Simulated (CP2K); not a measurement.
# N 1s spectrum of oxazole

Oxazole (C₃H₃NO) as a free molecule: its N 1s excitations, computed by linear-response time-dependent DFT in CP2K (PBE with 45 % exact exchange, aug-cc-pVDZ basis) at a relaxed geometry; the core level is corrected by the GW2X method. Each line is drawn as a Gaussian of 0.6 eV full width. The dashed line marks the ionisation threshold.

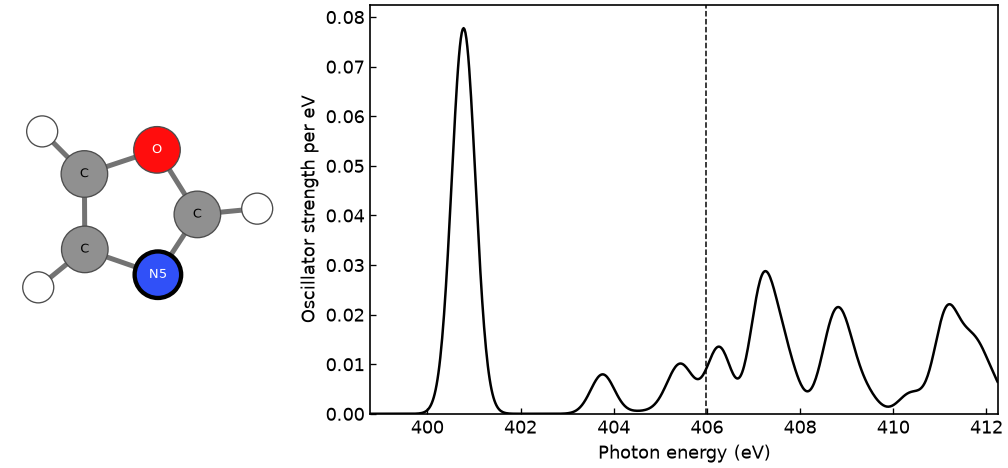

The first maximum lies at 400.8 eV, 5.2 eV below the threshold at 406.0 eV. Vibrations are left out, and the scale can be off by about 1 eV. Above the threshold the continuum is cut into single lines by the finite basis, so their positions mean little.

The run (CP2K, core-level spectrum, PBEh(45%), all-electron, C3H3NO, 8 atoms, basis aug-cc-pVDZ) took 16 s on 2 threads of Arm Neoverse V2, shared host.
